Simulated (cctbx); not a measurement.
# Structure factors of NiSe: free atoms against the crystal

NiSe in the hexagonal space group P6₃/mmc, with a = 3.729 Å and c = 5.187 Å. Static structure factors of the conventional cell, from a density by PBE in GPAW (a 450 eV cutoff and 6 × 6 × 4 k-points), are set against those of free spherical atoms at the same places. The cell and the atoms were relaxed with PBE first. The run is spin-polarised and started ferromagnetic. The right panel gives the relative changes of the structure factors for X-rays and for electrons, without the weakest reflections.

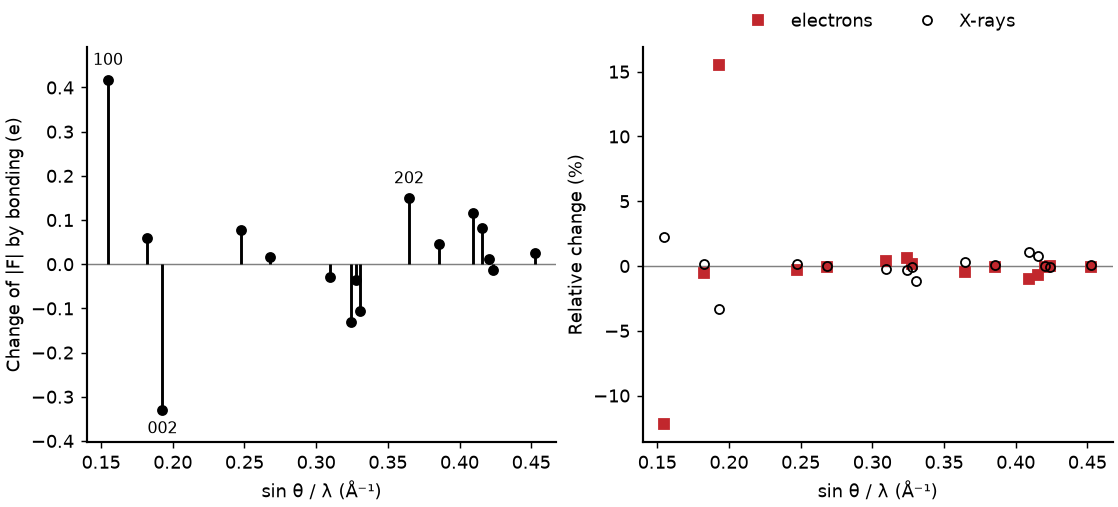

Among the reflections shown the largest change is on 100: |F| goes from 18.58 to 19.00 e, a change of +2.2 %. Past 0.31 Å⁻¹ no reflection shown changes by more than 0.15 e. The outer electrons, which bonding moves, are spread out in space, so they scatter to low angles; the compact cores rule the rest. Electrons feel the nuclei and the electrons together, and at low angles the two nearly cancel, so the same change of density weighs more: for electrons the structure factor of 002 changes by 15.5 %, for X-rays by −3.3 %.

| reflection | d (Å) | free atoms (e) | crystal (e) | change (e) |
| --- | --- | --- | --- | --- |
| 100 | 3.230 | 18.58 | 19.00 | 0.418 |
| 101 | 2.742 | 48.03 | 48.09 | 0.059 |
| 002 | 2.593 | 9.88 | 9.55 | −0.330 |
| 102 | 2.022 | 65.85 | 65.92 | 0.078 |
| 110 | 1.865 | 88.00 | 88.01 | 0.017 |
| 200 | 1.615 | 13.59 | 13.56 | −0.029 |
| 201 | 1.542 | 38.96 | 38.83 | −0.130 |
| 103 | 1.524 | 38.76 | 38.72 | −0.036 |

Unless a measurement is named, the values are calculated.

Wall times in the study that this comes from, which may hold more runs than are used here (NiSe), on shared hosts:

| program | run | level | atoms | k-mesh | cutoff | hardware | wall time |
| --- | --- | --- | --- | --- | --- | --- | --- |
| GPAW | SCF and density | PBE, spin-polarised | 4 | 6×6×4 | 450 eV | 4 MPI ranks of Arm Neoverse N1 | 39 s |
| cctbx | structure factors | – | – | – | – | 1 thread of Arm Neoverse N1 | 0.49 s |

Each time is that of one step. Some steps read the files of earlier runs, which need not all be listed here.
